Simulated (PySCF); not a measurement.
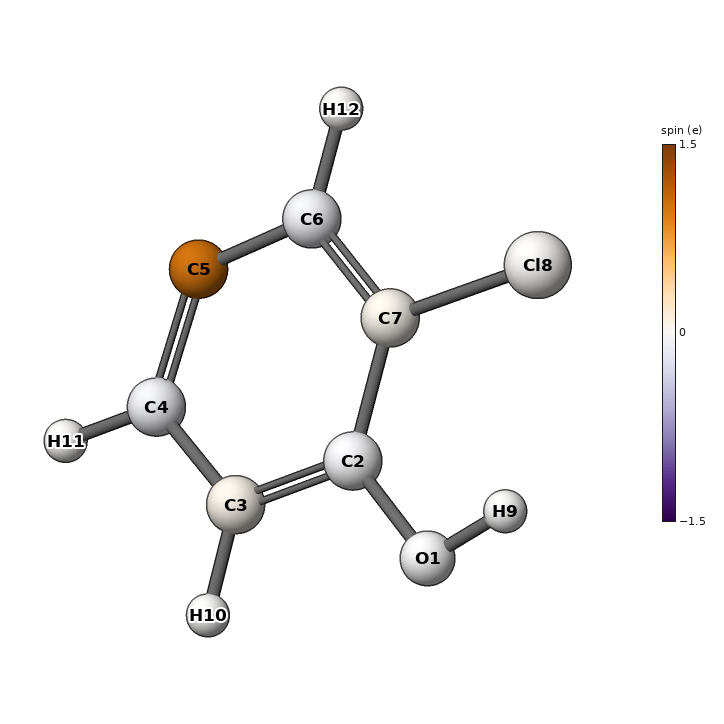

Atoms are coloured by their Mulliken spin populations. State: neutral, doublet. Computed geometry: GFN2-xTB optimisation. No frequency run is at hand to confirm it as a minimum. Level of theory: UKS B3LYP, pcH-1 on C Cl H O, non-relativistic (PySCF 2.14.0).

**Which atom carries the largest spin population?**

C5 (1.01 e).

**Which atom has the lowest spin population?**

C4, C6 (−0.08 e); a negative value comes from spin polarisation.

Give the Mulliken spin populations atom by atom.

| atom | value (e) |
| --- | --- |
| O1 | −0.01 |
| C2 | −0.03 |
| C3 | 0.06 |
| C4 | −0.08 |
| C5 | 1.01 |
| C6 | −0.08 |
| C7 | 0.06 |
| Cl8 | 0.01 |
| H9 | 0.00 |
| H10 | 0.01 |
| H11 | 0.02 |
| H12 | 0.02 |

Mulliken values depend strongly on the basis set.

The PySCF run behind this (12 atoms in its input) took 59 s of wall time on one thread of Intel Xeon at 2.6 GHz, with a peak memory of 0.91 GiB. The host was shared with other jobs, which can slow a run.
